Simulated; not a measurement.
## Molecular dynamics, with input and output: AlSiH₄ClF₂ (part 1 of 3)

System: AlSiH₄ClF₂.
Method: RKS PBE/def2-SVP.

It belongs to a series of runs on one base structure; here: dynamics from the highest image of the converged band. Figures and captions count atoms from 1; the log counts them from 0 in places.

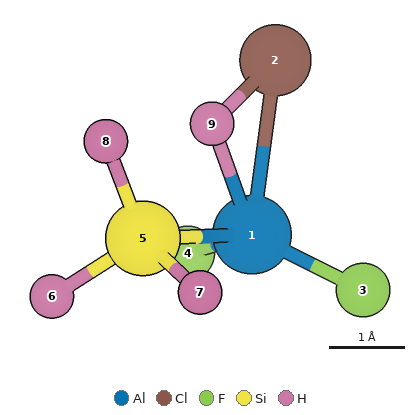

The input geometry (ball-and-stick view, seen at a tilt; atoms are numbered from 1 in the order of the input). Sticks mark near contacts. Bond lengths as drawn: Al–Cl 2.36 Å, Al–F 1.67 Å, Al–H 1.94 Å, Al–Si 2.55 Å, Cl–H 1.50 Å and H–Si 1.50 to 1.51 Å.

### Summary

- outcome: finished
- mean temperature over the second half: 253 K
- trajectory: 200 steps, 100 fs
- ensemble: nve
- temperature in the input: 100.0 K
- time step: 0.5 fs
- potential energy (last step): −32468.8254 eV
- mean-field energy (last step): −32468.8254 eV
- largest force (length of the vector) (last step): 1.116 eV/Å
- hardware: 2 threads of Intel Xeon (Granite Rapids), 32 GiB of memory available, shared host
- wall time: 3.4 min (CPU time 6.5 min)
- peak memory: 0.16 GiB

So short a trajectory is not equilibrated.

### Input file
```yaml
crystal:
  periodic: [false, false, false]
  atoms:
    - { symbol: Al, position_ang: [0.020712, -0.317979, 0.021558] }
    - { symbol: Cl, position_ang: [-0.197561, 0.533097, 2.215727] }
    - { symbol: F, position_ang: [1.468633, 0.24306, -0.604434] }
    - { symbol: F, position_ang: [-1.416943, 0.002077, -0.774821] }
    - { symbol: Si, position_ang: [0.174821, -2.697975, 0.914498] }
    - { symbol: H, position_ang: [-0.80661, -3.467991, 0.072452] }
    - { symbol: H, position_ang: [1.58173, -3.178144, 0.692936] }
    - { symbol: H, position_ang: [-0.174463, -2.978937, 2.358875] }
    - { symbol: H, position_ang: [-0.086919, -0.918206, 1.859209] }
basis:
  gaussian: { orbitals: def2-SVP }
hamiltonian:
  xc: pbe
md:
  timestep: 0.5
  n_steps: 200
  ensemble: nve
  temperature: 100.0
  initial_velocities: maxwell_boltzmann
  seed: 3621
```

Command:
```bash
dft run input.yaml --threads 2 --pin off --max-ram 3072MiB --backend cpu --events-out ev --progress --plain --runs-dir out
```

### Output
```
Engine: dft, x86_64-unknown-linux-gnu
Functional definition: PBE
  parameter kappa = 0.804
  parameter beta = 0.06672455060314922
  exchange = pbe_x(kappa = kappa, mu = beta*pi^2/3)
  correlation = pbe_c(beta = beta)
1112 factors; their error is unknown
mean field evaluation 1: about -32464.1181 eV, gradient 5.2e1 eV
mean field evaluation 2: about -32437.9373 eV, gradient 1.4e2 eV
mean field evaluation 4: about -32468.8123 eV, gradient 3.9e0 eV
mean field evaluation 8: about -32468.8664 eV, gradient 1.5e-1 eV
mean field evaluation 16: about -32468.7866 eV, gradient 2.4e-4 eV
mean field -32468.78655553 eV, -1193.2058977818 hartree, gradient 7.9e-5 eV, S^2 0.000000; 0 other end points of the search recorded, 0 dependent functions left out
the calculation of the forces begins
reference -32468.78659756 eV, -1193.2058993262 hartree; 33, 33 occupied and 69, 69 virtual orbitals, 1112 factors
md step     0: t =     0.00 fs  T =   100.0 K  F+E_penalty+E_count = -32468.78655553 eV  E_kin = 0.090482 eV  conserved = -32468.69607353 eV  (27 SCF iters)
these checks for a lower state are left out or cut short: starts, cluster_reference, orbital_swaps, neighbouring_geometries, increment
1112 factors; their error is unknown
mean field -32468.78563542 eV, -1193.2058639682 hartree, gradient 1.6e-5 eV, S^2 0.000000; 0 other end points of the search recorded, 0 dependent functions left out
the calculation of the forces begins
reference -32468.78567744 eV, -1193.2058655124 hartree; 33, 33 occupied and 69, 69 virtual orbitals, 1112 factors
md step     1: t =     0.50 fs  T =    99.0 K  F+E_penalty+E_count = -32468.78563542 eV  E_kin = 0.089569 eV  conserved = -32468.69606611 eV  (30 SCF iters)
[... from here on the SCF iterations and repeated set-up lines of each step are left out, up to the last step ...]
md step     2: t =     1.00 fs  T =    96.2 K  F+E_penalty+E_count = -32468.78307748 eV  E_kin = 0.087032 eV  conserved = -32468.69604534 eV  (30 SCF iters)
md step     3: t =     1.50 fs  T =    91.9 K  F+E_penalty+E_count = -32468.77920942 eV  E_kin = 0.083195 eV  conserved = -32468.69601446 eV  (30 SCF iters)
md step     4: t =     2.00 fs  T =    86.8 K  F+E_penalty+E_count = -32468.77451806 eV  E_kin = 0.078540 eV  conserved = -32468.69597838 eV  (23 SCF iters)
md step     5: t =     2.50 fs  T =    81.4 K  F+E_penalty+E_count = -32468.76957220 eV  E_kin = 0.073629 eV  conserved = -32468.69594291 eV  (22 SCF iters)
md step     6: t =     3.00 fs  T =    76.3 K  F+E_penalty+E_count = -32468.76493132 eV  E_kin = 0.069018 eV  conserved = -32468.69591373 eV  (22 SCF iters)
md step     7: t =     3.50 fs  T =    72.0 K  F+E_penalty+E_count = -32468.76105612 eV  E_kin = 0.065161 eV  conserved = -32468.69589538 eV  (22 SCF iters)
md step     8: t =     4.00 fs  T =    68.9 K  F+E_penalty+E_count = -32468.75823735 eV  E_kin = 0.062347 eV  conserved = -32468.69589032 eV  (22 SCF iters)
md step     9: t =     4.50 fs  T =    67.0 K  F+E_penalty+E_count = -32468.75655654 eV  E_kin = 0.060658 eV  conserved = -32468.69589860 eV  (23 SCF iters)
md step    10: t =     5.00 fs  T =    66.3 K  F+E_penalty+E_count = -32468.75588495 eV  E_kin = 0.059967 eV  conserved = -32468.69591779 eV  (23 SCF iters)
md step    11: t =     5.50 fs  T =    66.3 K  F+E_penalty+E_count = -32468.75592035 eV  E_kin = 0.059976 eV  conserved = -32468.69594389 eV  (23 SCF iters)
md step    12: t =     6.00 fs  T =    66.6 K  F+E_penalty+E_count = -32468.75625138 eV  E_kin = 0.060280 eV  conserved = -32468.69597174 eV  (23 SCF iters)
md step    13: t =     6.50 fs  T =    66.8 K  F+E_penalty+E_count = -32468.75643781 eV  E_kin = 0.060442 eV  conserved = -32468.69599627 eV  (23 SCF iters)
md step    14: t =     7.00 fs  T =    66.4 K  F+E_penalty+E_count = -32468.75609142 eV  E_kin = 0.060078 eV  conserved = -32468.69601364 eV  (29 SCF iters)
md step    15: t =     7.50 fs  T =    65.1 K  F+E_penalty+E_count = -32468.75494194 eV  E_kin = 0.058922 eV  conserved = -32468.69601950 eV  (30 SCF iters)
md step    16: t =     8.00 fs  T =    62.9 K  F+E_penalty+E_count = -32468.75288899 eV  E_kin = 0.056875 eV  conserved = -32468.69601405 eV  (30 SCF iters)
md step    17: t =     8.50 fs  T =    59.7 K  F+E_penalty+E_count = -32468.75001769 eV  E_kin = 0.054020 eV  conserved = -32468.69599731 eV  (29 SCF iters)
md step    18: t =     9.00 fs  T =    55.9 K  F+E_penalty+E_count = -32468.74659352 eV  E_kin = 0.050622 eV  conserved = -32468.69597201 eV  (23 SCF iters)
md step    19: t =     9.50 fs  T =    52.0 K  F+E_penalty+E_count = -32468.74302434 eV  E_kin = 0.047083 eV  conserved = -32468.69594089 eV  (23 SCF iters)
md step    20: t =    10.00 fs  T =    48.5 K  F+E_penalty+E_count = -32468.73980375 eV  E_kin = 0.043895 eV  conserved = -32468.69590888 eV  (23 SCF iters)
md step    21: t =    10.50 fs  T =    45.9 K  F+E_penalty+E_count = -32468.73743476 eV  E_kin = 0.041553 eV  conserved = -32468.69588164 eV  (28 SCF iters)
md step    22: t =    11.00 fs  T =    44.7 K  F+E_penalty+E_count = -32468.73634748 eV  E_kin = 0.040484 eV  conserved = -32468.69586359 eV  (24 SCF iters)
md step    23: t =    11.50 fs  T =    45.3 K  F+E_penalty+E_count = -32468.73682687 eV  E_kin = 0.040969 eV  conserved = -32468.69585800 eV  (23 SCF iters)
md step    24: t =    12.00 fs  T =    47.6 K  F+E_penalty+E_count = -32468.73896054 eV  E_kin = 0.043094 eV  conserved = -32468.69586620 eV  (23 SCF iters)
md step    25: t =    12.50 fs  T =    51.6 K  F+E_penalty+E_count = -32468.74261863 eV  E_kin = 0.046732 eV  conserved = -32468.69588712 eV  (22 SCF iters)
md step    26: t =    13.00 fs  T =    57.0 K  F+E_penalty+E_count = -32468.74747063 eV  E_kin = 0.051553 eV  conserved = -32468.69591760 eV  (23 SCF iters)
md step    27: t =    13.50 fs  T =    63.1 K  F+E_penalty+E_count = -32468.75303594 eV  E_kin = 0.057083 eV  conserved = -32468.69595298 eV  (23 SCF iters)
md step    28: t =    14.00 fs  T =    69.4 K  F+E_penalty+E_count = -32468.75875801 eV  E_kin = 0.062771 eV  conserved = -32468.69598695 eV  (29 SCF iters)
md step    29: t =    14.50 fs  T =    75.2 K  F+E_penalty+E_count = -32468.76409321 eV  E_kin = 0.068078 eV  conserved = -32468.69601560 eV  (29 SCF iters)
md step    30: t =    15.00 fs  T =    80.2 K  F+E_penalty+E_count = -32468.76858878 eV  E_kin = 0.072554 eV  conserved = -32468.69603432 eV  (29 SCF iters)
md step    31: t =    15.50 fs  T =    83.9 K  F+E_penalty+E_count = -32468.77195007 eV  E_kin = 0.075909 eV  conserved = -32468.69604064 eV  (29 SCF iters)
md step    32: t =    16.00 fs  T =    86.3 K  F+E_penalty+E_count = -32468.77407974 eV  E_kin = 0.078045 eV  conserved = -32468.69603457 eV  (29 SCF iters)
md step    33: t =    16.50 fs  T =    87.4 K  F+E_penalty+E_count = -32468.77508382 eV  E_kin = 0.079068 eV  conserved = -32468.69601605 eV  (29 SCF iters)
md step    34: t =    17.00 fs  T =    87.6 K  F+E_penalty+E_count = -32468.77525393 eV  E_kin = 0.079264 eV  conserved = -32468.69598966 eV  (29 SCF iters)
md step    35: t =    17.50 fs  T =    87.4 K  F+E_penalty+E_count = -32468.77501189 eV  E_kin = 0.079052 eV  conserved = -32468.69595968 eV  (29 SCF iters)
md step    36: t =    18.00 fs  T =    87.2 K  F+E_penalty+E_count = -32468.77483921 eV  E_kin = 0.078908 eV  conserved = -32468.69593082 eV  (29 SCF iters)
md step    37: t =    18.50 fs  T =    87.6 K  F+E_penalty+E_count = -32468.77519584 eV  E_kin = 0.079287 eV  conserved = -32468.69590849 eV  (29 SCF iters)
md step    38: t =    19.00 fs  T =    89.0 K  F+E_penalty+E_count = -32468.77643934 eV  E_kin = 0.080543 eV  conserved = -32468.69589664 eV  (29 SCF iters)
md step    39: t =    19.50 fs  T =    91.6 K  F+E_penalty+E_count = -32468.77876264 eV  E_kin = 0.082865 eV  conserved = -32468.69589736 eV  (29 SCF iters)
md step    40: t =    20.00 fs  T =    95.3 K  F+E_penalty+E_count = -32468.78216044 eV  E_kin = 0.086250 eV  conserved = -32468.69591053 eV  (29 SCF iters)
md step    41: t =    20.50 fs  T =   100.0 K  F+E_penalty+E_count = -32468.78643120 eV  E_kin = 0.090497 eV  conserved = -32468.69593372 eV  (29 SCF iters)
md step    42: t =    21.00 fs  T =   105.3 K  F+E_penalty+E_count = -32468.79121515 eV  E_kin = 0.095252 eV  conserved = -32468.69596278 eV  (27 SCF iters)
md step    43: t =    21.50 fs  T =   110.6 K  F+E_penalty+E_count = -32468.79606004 eV  E_kin = 0.100068 eV  conserved = -32468.69599221 eV  (29 SCF iters)
md step    44: t =    22.00 fs  T =   115.5 K  F+E_penalty+E_count = -32468.80050404 eV  E_kin = 0.104487 eV  conserved = -32468.69601688 eV  (29 SCF iters)
md step    45: t =    22.50 fs  T =   119.5 K  F+E_penalty+E_count = -32468.80415920 eV  E_kin = 0.108126 eV  conserved = -32468.69603351 eV  (29 SCF iters)
md step    46: t =    23.00 fs  T =   122.4 K  F+E_penalty+E_count = -32468.80677719 eV  E_kin = 0.110740 eV  conserved = -32468.69603726 eV  (28 SCF iters)
md step    47: t =    23.50 fs  T =   124.1 K  F+E_penalty+E_count = -32468.80830027 eV  E_kin = 0.112273 eV  conserved = -32468.69602755 eV  (28 SCF iters)
md step    48: t =    24.00 fs  T =   124.7 K  F+E_penalty+E_count = -32468.80887462 eV  E_kin = 0.112868 eV  conserved = -32468.69600669 eV  (28 SCF iters)
md step    49: t =    24.50 fs  T =   124.7 K  F+E_penalty+E_count = -32468.80882974 eV  E_kin = 0.112853 eV  conserved = -32468.69597711 eV  (28 SCF iters)
md step    50: t =    25.00 fs  T =   124.5 K  F+E_penalty+E_count = -32468.80863255 eV  E_kin = 0.112689 eV  conserved = -32468.69594307 eV  (28 SCF iters)
md step    51: t =    25.50 fs  T =   124.8 K  F+E_penalty+E_count = -32468.80881698 eV  E_kin = 0.112907 eV  conserved = -32468.69591036 eV  (28 SCF iters)
md step    52: t =    26.00 fs  T =   126.0 K  F+E_penalty+E_count = -32468.80989971 eV  E_kin = 0.114016 eV  conserved = -32468.69588371 eV  (28 SCF iters)
md step    53: t =    26.50 fs  T =   128.7 K  F+E_penalty+E_count = -32468.81230144 eV  E_kin = 0.116434 eV  conserved = -32468.69586750 eV  (28 SCF iters)
md step    54: t =    27.00 fs  T =   133.1 K  F+E_penalty+E_count = -32468.81628170 eV  E_kin = 0.120418 eV  conserved = -32468.69586387 eV  (28 SCF iters)
md step    55: t =    27.50 fs  T =   139.3 K  F+E_penalty+E_count = -32468.82190343 eV  E_kin = 0.126031 eV  conserved = -32468.69587289 eV  (28 SCF iters)
md step    56: t =    28.00 fs  T =   147.1 K  F+E_penalty+E_count = -32468.82903140 eV  E_kin = 0.133139 eV  conserved = -32468.69589258 eV  (28 SCF iters)
md step    57: t =    28.50 fs  T =   156.3 K  F+E_penalty+E_count = -32468.83736406 eV  E_kin = 0.141445 eV  conserved = -32468.69591910 eV  (28 SCF iters)
md step    58: t =    29.00 fs  T =   166.4 K  F+E_penalty+E_count = -32468.84649225 eV  E_kin = 0.150544 eV  conserved = -32468.69594800 eV  (28 SCF iters)
md step    59: t =    29.50 fs  T =   176.8 K  F+E_penalty+E_count = -32468.85597082 eV  E_kin = 0.159996 eV  conserved = -32468.69597465 eV  (27 SCF iters)
md step    60: t =    30.00 fs  T =   187.2 K  F+E_penalty+E_count = -32468.86539056 eV  E_kin = 0.169396 eV  conserved = -32468.69599475 eV  (28 SCF iters)
md step    61: t =    30.50 fs  T =   197.2 K  F+E_penalty+E_count = -32468.87443995 eV  E_kin = 0.178433 eV  conserved = -32468.69600682 eV  (28 SCF iters)
md step    62: t =    31.00 fs  T =   206.6 K  F+E_penalty+E_count = -32468.88294231 eV  E_kin = 0.186932 eV  conserved = -32468.69601014 eV  (28 SCF iters)
md step    63: t =    31.50 fs  T =   215.4 K  F+E_penalty+E_count = -32468.89086964 eV  E_kin = 0.194866 eV  conserved = -32468.69600383 eV  (28 SCF iters)
md step    64: t =    32.00 fs  T =   223.6 K  F+E_penalty+E_count = -32468.89833690 eV  E_kin = 0.202346 eV  conserved = -32468.69599058 eV  (28 SCF iters)
md step    65: t =    32.50 fs  T =   231.6 K  F+E_penalty+E_count = -32468.90556788 eV  E_kin = 0.209595 eV  conserved = -32468.69597314 eV  (28 SCF iters)
md step    66: t =    33.00 fs  T =   239.7 K  F+E_penalty+E_count = -32468.91284940 eV  E_kin = 0.216894 eV  conserved = -32468.69595526 eV  (28 SCF iters)
md step    67: t =    33.50 fs  T =   248.2 K  F+E_penalty+E_count = -32468.92047406 eV  E_kin = 0.224534 eV  conserved = -32468.69594043 eV  (28 SCF iters)
md step    68: t =    34.00 fs  T =   257.2 K  F+E_penalty+E_count = -32468.92868247 eV  E_kin = 0.232751 eV  conserved = -32468.69593133 eV  (28 SCF iters)
md step    69: t =    34.50 fs  T =   267.1 K  F+E_penalty+E_count = -32468.93761497 eV  E_kin = 0.241684 eV  conserved = -32468.69593093 eV  (28 SCF iters)
md step    70: t =    35.00 fs  T =   277.8 K  F+E_penalty+E_count = -32468.94727537 eV  E_kin = 0.251336 eV  conserved = -32468.69593947 eV  (28 SCF iters)
md step    71: t =    35.50 fs  T =   289.1 K  F+E_penalty+E_count = -32468.95752236 eV  E_kin = 0.261566 eV  conserved = -32468.69595620 eV  (28 SCF iters)
md step    72: t =    36.00 fs  T =   300.7 K  F+E_penalty+E_count = -32468.96808321 eV  E_kin = 0.272105 eV  conserved = -32468.69597818 eV  (28 SCF iters)
md step    73: t =    36.50 fs  T =   312.3 K  F+E_penalty+E_count = -32468.97859323 eV  E_kin = 0.282590 eV  conserved = -32468.69600285 eV  (28 SCF iters)
md step    74: t =    37.00 fs  T =   323.4 K  F+E_penalty+E_count = -32468.98864492 eV  E_kin = 0.292618 eV  conserved = -32468.69602666 eV  (28 SCF iters)
md step    75: t =    37.50 fs  T =   333.5 K  F+E_penalty+E_count = -32468.99784304 eV  E_kin = 0.301795 eV  conserved = -32468.69604797 eV  (27 SCF iters)
md step    76: t =    38.00 fs  T =   342.4 K  F+E_penalty+E_count = -32469.00584422 eV  E_kin = 0.309781 eV  conserved = -32468.69606337 eV  (28 SCF iters)
md step    77: t =    38.50 fs  T =   349.6 K  F+E_penalty+E_count = -32469.01239061 eV  E_kin = 0.316317 eV  conserved = -32468.69607316 eV  (28 SCF iters)
md step    78: t =    39.00 fs  T =   355.0 K  F+E_penalty+E_count = -32469.01731896 eV  E_kin = 0.321242 eV  conserved = -32468.69607679 eV  (28 SCF iters)
md step    79: t =    39.50 fs  T =   358.6 K  F+E_penalty+E_count = -32469.02056787 eV  E_kin = 0.324493 eV  conserved = -32468.69607515 eV  (27 SCF iters)
md step    80: t =    40.00 fs  T =   360.4 K  F+E_penalty+E_count = -32469.02217691 eV  E_kin = 0.326109 eV  conserved = -32468.69606769 eV  (28 SCF iters)
md step    81: t =    40.50 fs  T =   360.6 K  F+E_penalty+E_count = -32469.02228933 eV  E_kin = 0.326235 eV  conserved = -32468.69605401 eV  (27 SCF iters)
md step    82: t =    41.00 fs  T =   359.3 K  F+E_penalty+E_count = -32469.02115071 eV  E_kin = 0.325116 eV  conserved = -32468.69603521 eV  (27 SCF iters)
md step    83: t =    41.50 fs  T =   357.1 K  F+E_penalty+E_count = -32469.01909488 eV  E_kin = 0.323082 eV  conserved = -32468.69601275 eV  (27 SCF iters)
md step    84: t =    42.00 fs  T =   354.2 K  F+E_penalty+E_count = -32469.01651665 eV  E_kin = 0.320528 eV  conserved = -32468.69598908 eV  (28 SCF iters)
md step    85: t =    42.50 fs  T =   351.3 K  F+E_penalty+E_count = -32469.01382878 eV  E_kin = 0.317861 eV  conserved = -32468.69596738 eV  (28 SCF iters)
md step    86: t =    43.00 fs  T =   348.6 K  F+E_penalty+E_count = -32469.01140938 eV  E_kin = 0.315459 eV  conserved = -32468.69595077 eV  (27 SCF iters)
```
